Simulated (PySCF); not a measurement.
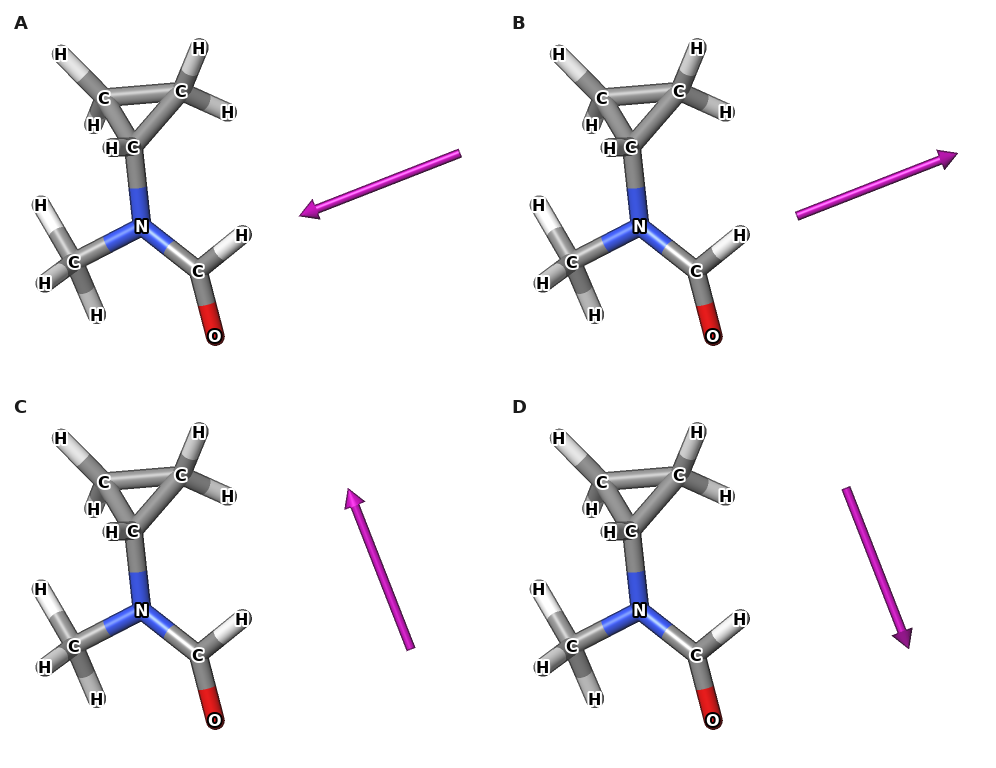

The same molecule four times, each with an arrow. Geometry: a distorted geometry made from a computed GFN2-xTB structure, not a minimum. Method: CAM-B3LYP/def2-SVPD, gas phase (PySCF 2.14.0).

**Which arrow points along the dipole moment, from the negative to the positive end?**

C. The dipole moment is 4.80 D.

Time and hardware: the TDDFT CAM-B3LYP/def2-SVPD run behind this (16 atoms in its input) took 63 s of wall time on one thread (processor not recorded).
